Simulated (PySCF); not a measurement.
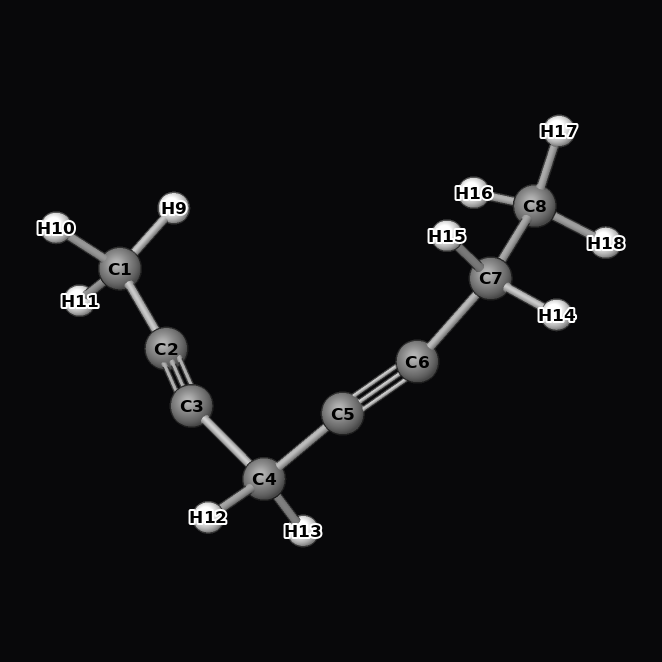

The questions are on isotropic NMR shieldings of the C atoms. Geometry: a frame of a GFN2-xTB molecular-dynamics simulation, not a minimum. Level of theory: GIAO PBE0/pcSseg-1 NMR shielding, non-relativistic, gas phase (PySCF 2.14.0).

Which C atom is the most shielded (lowest chemical shift)?

C1 (185.4 ppm).

Which C atom is the least shielded (highest chemical shift)?

C6 (94.9 ppm).

How wide is the range of C shifts?

90.5 ppm.

Give the isotropic NMR shieldings of the C atoms atom by atom.

| atom | σ (ppm) |
| --- | --- |
| C1 | 185.4 |
| C2 | 97.5 |
| C3 | 98.8 |
| C4 | 172.1 |
| C5 | 103.2 |
| C6 | 94.9 |
| C7 | 164.4 |
| C8 | 169.8 |

Run time: the PBE0/pcSseg-1 NMR shielding run behind this (18 atoms in its input) took 65 s of wall time on one thread (processor not recorded).
